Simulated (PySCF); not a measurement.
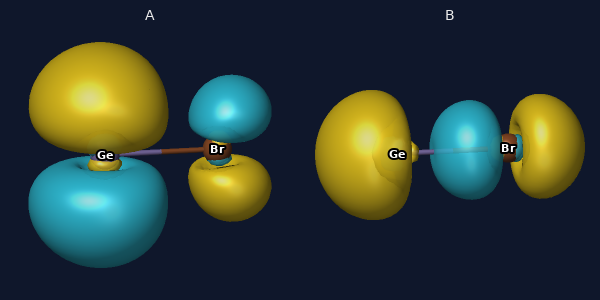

GeBr (charge +1). Two frontier orbitals, each drawn at the value that holds 80 % of its norm (yellow and cyan are the two phases), in no order; of a degenerate pair one member is drawn.

These are results of PBE0/def2-TZVPPD, non-relativistic Hamiltonian with scalar-relativistic core potentials where named, at a bond length of 2.211 Å in PySCF, not measurements.

Question: Label each orbital by symmetry, say whether it is occupied, and order them by energy.

Answer: Orbital B: σ, occupied, −15.43 eV; shared between the atoms (Ge 55 %, Br 45 %).
Orbital A: π, empty, −9.36 eV; mainly on Ge (90 %).
